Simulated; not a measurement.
# C3H6O (SMILES OC1CC1): CCSD(T)/6-31G(d) (spherical functions)

What is the energy change on altering one bond length of C3H6O at CCSD(T)/6-31G* (spherical functions)? 

The calculation is run with an electronic-structure code.

45 further runs of the same task are left out: 45 set aside as unsound or not needed. Runs told in other sessions of the task aren't counted.

## Step 1: Starting point

The species is C3H6O (10 atoms), meant as a singlet with charge 0. As SMILES, `OC1CC1`. Geometry: relaxed at PBE0-D4/def2-TZVP. This is one conformer, not always the lowest.

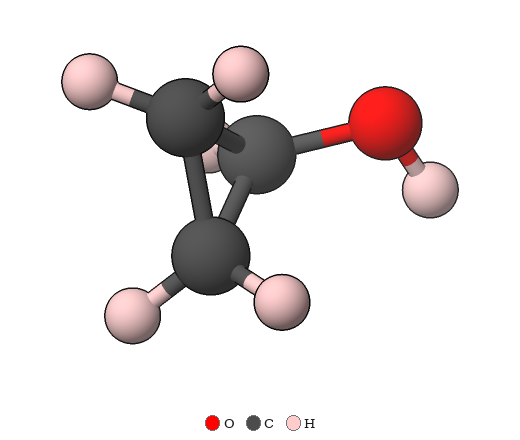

Viewed from a chosen angle; oxygen red, carbon dark grey, hydrogen pink.

## Step 2: A single-point energy at CCSD(T)/6-31G(d) (spherical functions)

Contents of run.yaml:

```yaml
crystal:
  periodic: [false, false, false]
  atoms:
    - symbol: O
      position_ang: [-0.629730, 1.024550, -1.228680]
    - symbol: C
      position_ang: [-0.551460, 0.357980, -0.008220]
    - symbol: C
      position_ang: [0.184610, -0.941840, 0.071850]
    - symbol: C
      position_ang: [0.787530, 0.320620, 0.629880]
    - symbol: H
      position_ang: [-1.263000, 0.560590, -1.782990]
    - symbol: H
      position_ang: [-1.414620, 0.488780, 0.641340]
    - symbol: H
      position_ang: [-0.170770, -1.699780, 0.759090]
    - symbol: H
      position_ang: [0.608360, -1.318730, -0.850920]
    - symbol: H
      position_ang: [0.854450, 0.438620, 1.703810]
    - symbol: H
      position_ang: [1.594630, 0.769200, 0.064850]
basis:
  gaussian: {orbitals: 6-31G_st_-spherical.json}
correlation: {method: ccsd_t, frozen_orbitals: {C: 1, H: 0, O: 1}}
accuracy: high
scf: {omitted_lower_state_checks: [cluster_reference, increment]}
```

The basis set 6-31G* is read from a file made from the Basis Set Exchange's data (not shown).

Started as:

```sh
$ dft run run.yaml --threads 1 --pin off --max-ram 3480MiB --events-out events.jsonl --progress --plain --runs-dir runs
```

The log of the run:

```text
Warning: RAYON_NUM_THREADS=1 ignored (pool sized by the plan → 1); use --threads N
Functional definition: HF
  name "HF"
  exchange = exact_x
  correlation = 0
these checks for a lower state are left out or cut short: cluster_reference, increment
1692 factors; integrals over basis functions are off by at most 2.9e-9 eV
mean field evaluation 1: about -5219.5825 eV, gradient 3.2e1 eV
mean field evaluation 2: about -5219.5849 eV, gradient 3.2e1 eV
mean field evaluation 4: about -5221.9881 eV, gradient 3.3e0 eV
mean field evaluation 8: about -5222.0175 eV, gradient 7.9e-5 eV
mean field -5222.01745896 eV, -191.9056020061 hartree, gradient 1.5e-8 eV, S^2 0.000000; 0 other end points of the search recorded, 0 dependent functions left out
4 core orbitals not correlated: weight in the atoms' cores, before any rotation towards them, 1.000 or more for the frozen orbitals, at most 0.000 for the correlated occupied ones
reference -5222.01745896 eV, -191.9056020061 hartree; 12, 12 occupied and 52, 52 virtual orbitals, 1692 factors
second order -15.25914994 eV of doubles, -0.00000000 eV of singles
cycle   1  -15.77944561 eV  change   -5.2e-1 eV  update   7.8e-2
cycle   2  -16.17087669 eV  change   -3.9e-1 eV  update   2.3e-2
cycle   3  -16.24718035 eV  change   -7.6e-2 eV  update   9.2e-3
cycle   4  -16.24819027 eV  change   -1.0e-3 eV  update   2.0e-3
cycle   5  -16.24910318 eV  change   -9.1e-4 eV  update   7.0e-4
cycle   6  -16.24932754 eV  change   -2.2e-4 eV  update   1.9e-4
cycle   7  -16.24922420 eV  change    1.0e-4 eV  update   6.8e-5
cycle   8  -16.24919844 eV  change    2.6e-5 eV  update   2.3e-5
cycle   9  -16.24920205 eV  change   -3.6e-6 eV  update   8.0e-6
cycle  10  -16.24919981 eV  change    2.2e-6 eV  update   2.3e-6
cycle  11  -16.24919980 eV  change    6.0e-9 eV  update   7.5e-7
cycle  12  -16.24920048 eV  change   -6.8e-7 eV  update   2.4e-7
cycle  13  -16.24920057 eV  change   -8.5e-8 eV  update   9.4e-8
cycle  14  -16.24920068 eV  change   -1.1e-7 eV  update   4.2e-8
cycle  15  -16.24920069 eV  change   -9.9e-9 eV  update   2.6e-8
cycle  16  -16.24920088 eV  change   -1.9e-7 eV  update   1.2e-7
cycle  17  -16.24920089 eV  change   -8.2e-9 eV  update   2.7e-8
cycle  18  -16.24920091 eV  change   -1.5e-8 eV  update   6.7e-9
cycle  19  -16.24920091 eV  change   -1.4e-9 eV  update   2.2e-9
perturbative correction -0.44030156 eV, -0.0161807840 hartree
Total energy: -5238.70696143 eV, -192.5189299093 hartree
Checks for a lower state left out: cluster_reference, increment
```

Run time: 8.7 s. Hardware: 1 thread of Arm Neoverse V2, shared host; peak memory 0.33 GiB.

## Step 3: The distorted shape, same level

Contents of in.yaml:

```yaml
crystal:
  periodic: [false, false, false]
  atoms:
    - {symbol: O, position_ang: [-0.500239, 1.004927, -1.326127]}
    - {symbol: C, position_ang: [-0.421969, 0.338357, -0.105667]}
    - {symbol: C, position_ang: [0.314101, -0.961463, -0.025597]}
    - {symbol: C, position_ang: [0.917021, 0.300997, 0.532433]}
    - {symbol: H, position_ang: [-1.133509, 0.540967, -1.880437]}
    - {symbol: H, position_ang: [-1.414620, 0.488780, 0.641340]}
    - {symbol: H, position_ang: [-0.041279, -1.719403, 0.661643]}
    - {symbol: H, position_ang: [0.737851, -1.338353, -0.948367]}
    - {symbol: H, position_ang: [0.983941, 0.418997, 1.606363]}
    - {symbol: H, position_ang: [1.724121, 0.749577, -0.032597]}
basis:
  gaussian: {orbitals: 6-31G_st_-spherical.json}
correlation: {method: ccsd_t, frozen_orbitals: {C: 1, H: 0, O: 1}}
scf: {omitted_lower_state_checks: [cluster_reference, increment]}
accuracy: high
```

The basis set 6-31G* is read from a file made from the Basis Set Exchange's data (not shown).

Started as:

```sh
$ dft run in.yaml --threads 1 --pin off --max-ram 3480MiB --events-out events.jsonl --progress --plain --runs-dir runs
```

The log of the run:

```text
Warning: RAYON_NUM_THREADS=1 ignored (pool sized by the plan → 1); use --threads N
[... 4 set-up lines as earlier in the session ...]
these checks for a lower state are left out or cut short: cluster_reference, increment
1691 factors; integrals over basis functions are off by at most 3.2e-9 eV
mean field evaluation 1: about -5219.1181 eV, gradient 3.2e1 eV
mean field evaluation 2: about -5219.1204 eV, gradient 3.2e1 eV
mean field evaluation 4: about -5221.5750 eV, gradient 3.4e0 eV
mean field evaluation 8: about -5221.6068 eV, gradient 1.3e-4 eV
mean field -5221.60677289 eV, -191.8905095714 hartree, gradient 1.6e-8 eV, S^2 0.000000; 0 other end points of the search recorded, 0 dependent functions left out
4 core orbitals not correlated: weight in the atoms' cores, before any rotation towards them, 1.000 or more for the frozen orbitals, at most 0.000 for the correlated occupied ones
reference -5221.60677289 eV, -191.8905095714 hartree; 12, 12 occupied and 52, 52 virtual orbitals, 1691 factors
second order -15.33983495 eV of doubles, -0.00000000 eV of singles
cycle   1  -15.85441896 eV  change   -5.1e-1 eV  update   8.1e-2
cycle   2  -16.26113439 eV  change   -4.1e-1 eV  update   2.4e-2
cycle   3  -16.34374285 eV  change   -8.3e-2 eV  update   9.8e-3
cycle   4  -16.34487004 eV  change   -1.1e-3 eV  update   2.2e-3
cycle   5  -16.34580182 eV  change   -9.3e-4 eV  update   7.4e-4
cycle   6  -16.34604588 eV  change   -2.4e-4 eV  update   2.1e-4
cycle   7  -16.34593445 eV  change    1.1e-4 eV  update   7.4e-5
cycle   8  -16.34590981 eV  change    2.5e-5 eV  update   2.4e-5
cycle   9  -16.34591509 eV  change   -5.3e-6 eV  update   8.6e-6
cycle  10  -16.34591248 eV  change    2.6e-6 eV  update   2.6e-6
cycle  11  -16.34591249 eV  change   -2.2e-9 eV  update   8.6e-7
cycle  12  -16.34591316 eV  change   -6.8e-7 eV  update   2.8e-7
cycle  13  -16.34591328 eV  change   -1.1e-7 eV  update   1.1e-7
cycle  14  -16.34591337 eV  change   -9.0e-8 eV  update   4.8e-8
cycle  15  -16.34591339 eV  change   -2.3e-8 eV  update   2.8e-8
cycle  16  -16.34591340 eV  change   -1.1e-8 eV  update   2.1e-8
cycle  17  -16.34591307 eV  change    3.3e-7 eV  update   1.2e-7
cycle  18  -16.34591309 eV  change   -1.6e-8 eV  update   2.9e-8
cycle  19  -16.34591307 eV  change    1.5e-8 eV  update   7.3e-9
cycle  20  -16.34591307 eV  change  -1.5e-10 eV  update   2.6e-9
perturbative correction -0.45365908 eV, -0.0166716638 hartree
Total energy: -5238.40634504 eV, -192.5078824610 hartree
Checks for a lower state left out: cluster_reference, increment
```

Run time: 9 s. Hardware: 1 thread of Arm Neoverse V2, shared host; peak memory 0.32 GiB.

## Step 4: Summary of results

Level: CCSD(T)/6-31G* (spherical functions), 4 core orbitals frozen.

| quantity | value |
| --- | --- |
| first shape: total energy | -192.51893 Eh |
| first shape: correlation energy (4 core orbitals frozen) | -613.3 mEh |
| first shape: (T) correction | -16.18 mEh |
| first shape: T1 diagnostic | 0.009 |
| distorted shape: total energy | -192.50788 Eh |
| distorted shape: correlation energy (4 core orbitals frozen) | -617.4 mEh |
| distorted shape: (T) correction | -16.67 mEh |
| distorted shape: T1 diagnostic | 0.009 |
| energy change with the C2–H6 bond stretched from 1.088 to 1.251 Å | 0.301 eV |

With the C2–H6 bond stretched from 1.088 to 1.251 Å the energy rises by 0.30 eV (29.0 kJ/mol). The first shape isn't relaxed at this level, so the change isn't measured from a minimum. The triples (first shape) make up 2.6 % of the correlation energy. The triples (distorted shape) make up 2.7 % of the correlation energy.
